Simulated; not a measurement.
**AlH$_{2}$ClO: geometry relaxation**

The run: geometry relaxation of AlH$_{2}$ClO. Method and program: RHF/cc-pVDZ.

The input holds or restrains some coordinates. It belongs to a series of runs on one base structure; here: pulled along the bonds that form and break, towards end A.

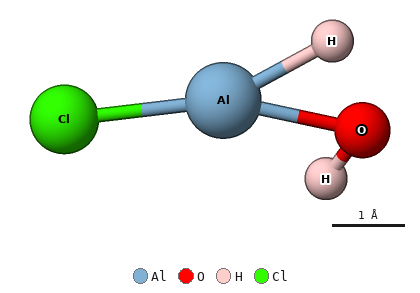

The structure as given in the input (ball-and-stick view, seen at a tilt). Sticks mark near contacts. Bond lengths as drawn: Al–Cl 2.23 Å, Al–H 1.76 Å, Al–O 1.98 Å and H–O 1.01 Å.

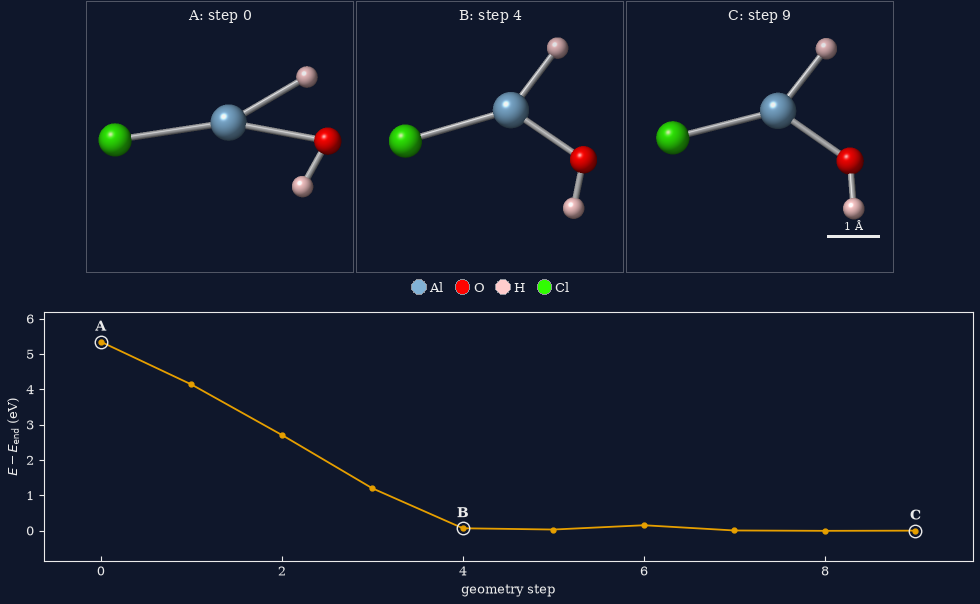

Frames of the restrained relaxation (ball-and-stick view, seen at a tilt) above the curves, on which the letters mark them (the first geometry is step 0 here and step 1 in the log).

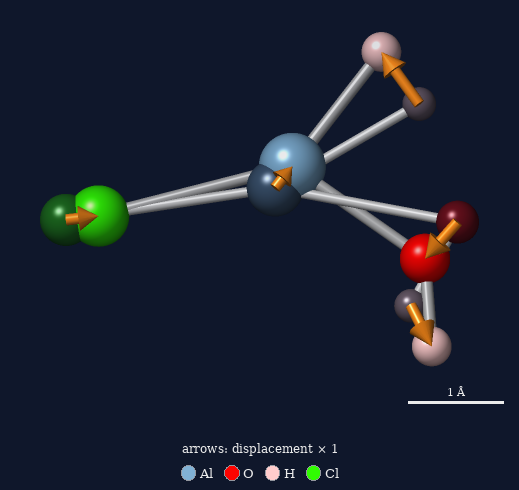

Start (faint) and end (solid) with the displacements as orange arrows, at true length (ball-and-stick view, seen at a tilt). The two geometries are laid on each other by the best rigid fit. The atom that moves furthest after the best rigid fit is H4 (0.68 Å). Largest moves by element: H 0.68 Å, O 0.52 Å, Cl 0.35 Å, Al 0.30 Å. Among the contacts that change: Al1–O2 1.980 → 1.729 Å, Al1–H4 1.760 → 1.536 Å, Al1–Cl5 2.230 → 2.107 Å, O2–H3 1.010 → 0.945 Å. Among the angles that change: Al1–O2–H3 71.2° → 130.3°, O2–Al1–H4 42.8° → 88.2°, O2–Al1–Cl5 159.9° → 130.3°. The energy falls by 5.348 eV in 9 geometry steps. The largest force component goes from 2.3 to 1.6 eV/Å. (Atoms are counted from 1 in the order of the input.)

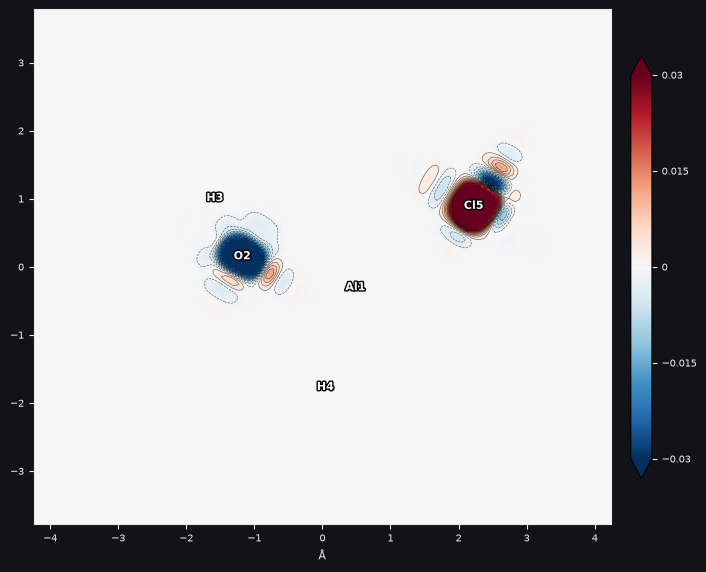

One frontier orbital on the molecular plane (values in Å⁻³ᐟ²; the overall sign is arbitrary). The HOMO−1, at −13.04 eV.

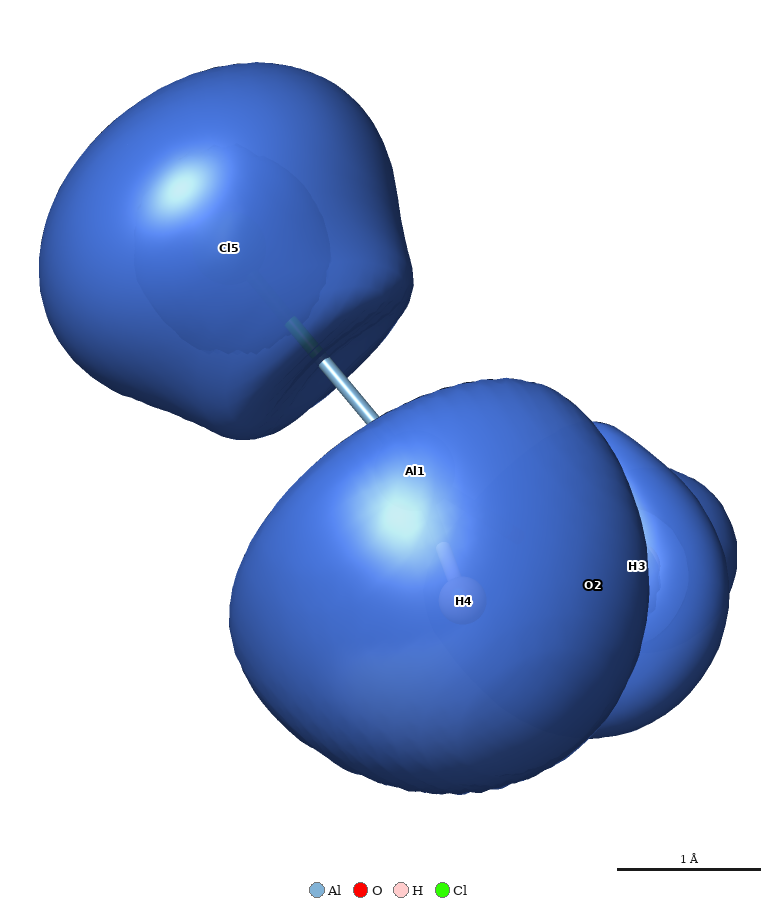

Isosurface of the electron localisation function at 0.75 (blue), seen at an oblique angle. Only the valence region is drawn (cores and ρ < 0.01 e/Å³ removed). Along the contacts the grid gives the following. Al–O (1.73 Å): the ELF peaks at about 0.85 in the valence shell of O, 0.6 Å from its nucleus, and is about 0.35 at the midpoint. Al–Cl (2.11 Å): the ELF peaks at about 0.90 in the valence shell of Cl, 0.9 Å from its nucleus, and is about 0.80 at the midpoint.

The input that produced these results follows, with the program's output.

Input file
```yaml
crystal:
  periodic: [false, false, false]
  atoms:
    - { symbol: Al, position_ang: [0.0, 0.0, 0.0] }
    - { symbol: O, position_ang: [1.2704, 0.0, 1.5187] }
    - { symbol: H, position_ang: [0.3609, -0.2814, 1.8559] }
    - { symbol: H, position_ang: [1.7458, 0.0, 0.2228] }
    - { symbol: Cl, position_ang: [-1.9312, 0.0, -1.115] }
basis:
  gaussian: { orbitals: cc-pVDZ }
hamiltonian:
  xc: hf
relax:
  f_tol: 0.15
  max_steps: 25
  restrain:
    - { distance: [1, 3], at: 2.21, k: 30.0 }
    - { distance: [0, 1], at: 1.78, k: 30.0 }
    - { distance: [0, 3], at: 1.56, k: 30.0 }
output:
  orbitals: {}
```

Launched with:
```bash
dft run input.yaml --threads 1 --pin off --max-ram 2048MiB --backend cpu --events-out ev --progress --plain --runs-dir out
```

Log
```
The last accepted step is kept in [file] (removed where the run ends without a failure and the disk answers)
Engine: dft, aarch64-unknown-linux-gnu
Functional definition: HF
  exchange = exact_x
  correlation = 0
658 factors; integrals over basis functions are off by at most 5.6e-4 eV
mean field evaluation 1: about -21149.8768 eV, gradient 3.7e1 eV
mean field evaluation 2: about -21149.9143 eV, gradient 3.7e1 eV
mean field evaluation 4: about -21152.9065 eV, gradient 2.7e0 eV
mean field evaluation 8: about -21152.9575 eV, gradient 2.6e-1 eV
mean field -21152.95887828 eV, -777.3569007862 hartree, gradient 2.8e-5 eV, S^2 0.000000; 0 other end points of the search recorded, 0 dependent functions left out
the calculation of the forces begins
reference -21152.95887828 eV, -777.3569007862 hartree; 20, 20 occupied and 40, 40 virtual orbitals, 658 factors
relax step   1: F+E_penalty+E_count = -21152.95887828 eV  Δ(F+E_penalty+E_count) = +0.000e0 eV  max|allowed force component| = 2.282e0 eV/Å  E_restraint = 11.52452962 eV  max|allowed force component, restraints' pulls added| = 2.461e1 eV/Å  Δτ_max = 0.0000 Å  (39 SCF iters, accepted)
  distance O 1 - H 3 = 1.3803 Å
  distance Al 0 - O 1 = 1.9800 Å
  distance Al 0 - H 3 = 1.7600 Å
these checks for a lower state are left out or cut short: starts, cluster_reference, orbital_swaps, neighbouring_geometries, increment
658 factors; integrals over basis functions are off by at most 4.4e-4 eV
mean field evaluation 16: about -21154.1665 eV, gradient 4.4e-1 eV
mean field -21154.16709350 eV, -777.4013018766 hartree, gradient 3.1e-5 eV, S^2 0.000000; 0 other end points of the search recorded, 0 dependent functions left out
[... from here on the field's lines of each further geometry are left out, up to the last ...]
relax step   2: F+E_penalty+E_count = -21154.16709350 eV  Δ(F+E_penalty+E_count) = -1.208e0 eV  max|allowed force component| = 3.575e0 eV/Å  E_restraint = 4.40411156 eV  max|allowed force component, restraints' pulls added| = 1.767e1 eV/Å  Δτ_max = 0.1959 Å  (42 SCF iters, accepted)
relax step   3: F+E_penalty+E_count = -21155.59747003 eV  Δ(F+E_penalty+E_count) = -1.430e0 eV  max|allowed force component| = 3.745e0 eV/Å  E_restraint = 0.85058914 eV  max|allowed force component, restraints' pulls added| = 8.483e0 eV/Å  Δτ_max = 0.1949 Å  (41 SCF iters, accepted)
relax step   4: F+E_penalty+E_count = -21157.10865945 eV  Δ(F+E_penalty+E_count) = -1.511e0 eV  max|allowed force component| = 5.020e0 eV/Å  E_restraint = 0.00538327 eV  max|allowed force component, restraints' pulls added| = 5.113e0 eV/Å  Δτ_max = 0.1974 Å  (34 SCF iters, accepted)
relax step   5: F+E_penalty+E_count = -21158.23942906 eV  Δ(F+E_penalty+E_count) = -1.131e0 eV  max|allowed force component| = 2.294e0 eV/Å  E_restraint = 0.23481948 eV  max|allowed force component, restraints' pulls added| = 2.019e0 eV/Å  Δτ_max = 0.1913 Å  (32 SCF iters, accepted)
relax step   6: F+E_penalty+E_count = -21158.27548376 eV  Δ(F+E_penalty+E_count) = -3.605e-2 eV  max|allowed force component| = 3.261e0 eV/Å  E_restraint = 0.22308777 eV  max|allowed force component, restraints' pulls added| = 1.822e0 eV/Å  Δτ_max = 0.1504 Å  (32 SCF iters, accepted)
relax step   7: F+E_penalty+E_count = -21158.15380183 eV  Δ(F+E_penalty+E_count) = +1.217e-1 eV  max|allowed force component| = 1.667e0 eV/Å  E_restraint = 0.07652820 eV  max|allowed force component, restraints' pulls added| = 9.261e-1 eV/Å  Δτ_max = 0.2000 Å  (31 SCF iters, accepted)
relax step   8: F+E_penalty+E_count = -21158.30204648 eV  Δ(F+E_penalty+E_count) = -1.482e-1 eV  max|allowed force component| = 1.652e0 eV/Å  E_restraint = 0.12003497 eV  max|allowed force component, restraints' pulls added| = 1.859e-1 eV/Å  Δτ_max = 0.1627 Å  (31 SCF iters, accepted)
relax step   9: F+E_penalty+E_count = -21158.31200673 eV  Δ(F+E_penalty+E_count) = -9.960e-3 eV  max|allowed force component| = 1.612e0 eV/Å  E_restraint = 0.12034020 eV  max|allowed force component, restraints' pulls added| = 1.934e-1 eV/Å  Δτ_max = 0.0512 Å  (32 SCF iters, accepted)
the calculation of the forces begins
reference -21158.30704095 eV, -777.5534421394 hartree; 20, 20 occupied and 40, 40 virtual orbitals, 658 factors
relax step  10: F+E_penalty+E_count = -21158.30704095 eV  Δ(F+E_penalty+E_count) = +4.966e-3 eV  max|allowed force component| = 1.603e0 eV/Å  E_restraint = 0.11419398 eV  max|allowed force component, restraints' pulls added| = 5.527e-2 eV/Å  Δτ_max = 0.0166 Å  (33 SCF iters, accepted)
  distance O 1 - H 3 = 2.2767 Å
  distance Al 0 - O 1 = 1.7290 Å
  distance Al 0 - H 3 = 1.5361 Å
658 factors; integrals over basis functions are off by at most 6.0e-4 eV
mean field -21158.30704095 eV, -777.5534421394 hartree, gradient 5.7e-5 eV, S^2 0.000000; 1 other end points of the search recorded, 0 dependent functions left out
the calculation of the forces begins
reference -21158.30704095 eV, -777.5534421394 hartree; 20, 20 occupied and 40, 40 virtual orbitals, 658 factors
Total energy: -21158.30704095 eV, -777.5534421394 hartree
Atom 0 at     0.289115    -0.003499    -0.074434 Å, force     1.129688    -0.080497     1.346155 eV/Å
Atom 1 at     0.767012    -0.138048     1.581794 Å, force    -1.308467    -0.076648     0.278413 eV/Å
Atom 2 at     0.243720    -0.230628     2.362926 Å, force     0.001099     0.000776    -0.007957 eV/Å
Atom 3 at     1.776716     0.088735    -0.446082 Å, force     0.185506     0.155466    -1.603444 eV/Å
Atom 4 at    -1.630662     0.002040    -0.941804 Å, force    -0.007826     0.000904    -0.013167 eV/Å
Dipole moment:    -0.217207    -0.013652     0.056192 e Å
```

Trajectory as extended XYZ (Å, eV, eV/Å), 10 frames, from step=1 to step=10
```
5
Properties=species:S:1:pos:R:3:forces:R:3 step=1 energy=-21152.95888
Al    0.0000    0.0000    0.0000    1.3555   0.4065  -1.8539
O     1.2704    0.0000    1.5187   -2.2820   0.3844   0.6102
H     0.3609   -0.2814    1.8559    1.4316  -0.3760   0.7742
H     1.7458    0.0000    0.2228   -1.0475  -0.4234  -0.4881
Cl   -1.9312    0.0000   -1.1150    0.5424   0.0085   0.9576
5
Properties=species:S:1:pos:R:3:forces:R:3 step=2 energy=-21154.16709
Al    0.0921    0.0075    0.0176    2.8567   0.5797  -0.3652
O     1.1779    0.0256    1.6301   -3.5753   0.4732  -0.3680
H     0.3249   -0.3077    1.8958   -0.3644  -0.8414   2.6224
H     1.7553   -0.0071    0.0273   -0.6397  -0.1893  -3.3729
Cl   -1.9042    0.0003   -1.0884    1.7226  -0.0221   1.4838
5
Properties=species:S:1:pos:R:3:forces:R:3 step=3 energy=-21155.59747
Al    0.1792    0.0187    0.0482    2.2315   0.5927  -0.0498
O     1.0663    0.0446    1.7005   -0.8334   1.4641  -2.5351
H     0.2895   -0.3308    1.9582   -2.9859  -1.9724   3.7447
H     1.7733   -0.0134   -0.1667   -0.5722  -0.0700  -2.7170
Cl   -1.8624   -0.0005   -1.0578    2.1600  -0.0144   1.5571
5
Properties=species:S:1:pos:R:3:forces:R:3 step=4 energy=-21157.10866
Al    0.2644    0.0390    0.0498    1.2123   0.3947  -0.1780
O     0.9750    0.0955    1.6901   -5.0200  -1.7283   0.2939
H     0.1866   -0.3964    2.0926    2.3428   1.3222   0.5084
H     1.7850   -0.0188   -0.3637   -0.4178   0.0001  -1.8769
Cl   -1.7651   -0.0006   -0.9864    1.8827   0.0114   1.2525
5
Properties=species:S:1:pos:R:3:forces:R:3 step=5 energy=-21158.23943
Al    0.3304    0.0612   -0.0315    1.0629  -0.1763   0.9139
O     0.8311   -0.0188    1.6370   -2.2942  -0.4653   0.1585
H     0.1216   -0.3289    2.2032    0.7045   0.3766   0.2734
H     1.8031    0.0226   -0.4779    0.1036   0.2049  -1.5450
Cl   -1.6402   -0.0175   -0.8484    0.4233   0.0601   0.1992
5
Properties=species:S:1:pos:R:3:forces:R:3 step=6 energy=-21158.27548
Al    0.3304    0.0258   -0.0479    1.2729  -0.2856   1.1163
O     0.8341   -0.1653    1.6034   -3.2614  -0.0212   1.5091
H     0.1032   -0.2145    2.2678    1.8224   0.0204  -1.0494
H     1.7912    0.0910   -0.4941    0.2634   0.2288  -1.5470
Cl   -1.6129   -0.0184   -0.8468   -0.0973   0.0576  -0.0290
5
Properties=species:S:1:pos:R:3:forces:R:3 step=7 energy=-21158.15380
Al    0.3242   -0.1656   -0.1056    1.3087   1.0339   1.5502
O     0.7702   -0.0864    1.5703   -1.3975  -0.6400   0.1888
H     0.1759   -0.2324    2.2922    0.1088   0.1004   0.1114
H     1.8088    0.1516   -0.4293    0.0465  -0.2280  -1.6667
Cl   -1.6332    0.0512   -0.8452   -0.0665  -0.2663  -0.1837
5
Properties=species:S:1:pos:R:3:forces:R:3 step=8 energy=-21158.30205
Al    0.3153   -0.0033   -0.0981    1.0550  -0.0791   1.5125
O     0.7542   -0.1357    1.5660   -1.2287  -0.0931   0.3799
H     0.2030   -0.2290    2.3289    0.0447   0.0090  -0.0546
H     1.8075    0.0900   -0.4393    0.2460   0.1556  -1.6518
Cl   -1.6341   -0.0034   -0.8750   -0.1170   0.0076  -0.1859
5
Properties=species:S:1:pos:R:3:forces:R:3 step=9 energy=-21158.31201
Al    0.2942   -0.0043   -0.0769    1.1659  -0.0684   1.3192
O     0.7649   -0.1373    1.5778   -1.3023  -0.0918   0.4003
H     0.2327   -0.2302    2.3537    0.0350   0.0050  -0.0312
H     1.7813    0.0894   -0.4466    0.2037   0.1542  -1.6116
Cl   -1.6272    0.0009   -0.9256   -0.1023   0.0010  -0.0768
5
Properties=species:S:1:pos:R:3:forces:R:3 step=10 energy=-21158.30704
Al    0.2891   -0.0035   -0.0744    1.1297  -0.0805   1.3462
O     0.7670   -0.1380    1.5818   -1.3085  -0.0766   0.2784
H     0.2437   -0.2306    2.3629    0.0011   0.0008  -0.0080
H     1.7767    0.0887   -0.4461    0.1855   0.1555  -1.6034
Cl   -1.6307    0.0020   -0.9418   -0.0078   0.0009  -0.0132
```

Summary

- outcome: converged under the restraints of the input
- total energy: −21158.3070 eV
- mean-field energy: −21158.3070 eV
- largest force (length of the vector) at the end, held atoms and coordinates included: 1.759 eV/Å
- hardware: 1 thread of Arm Neoverse V2, 24 GiB of memory available, shared host
- wall time: 8.8 s
- peak memory: 0.12 GiB
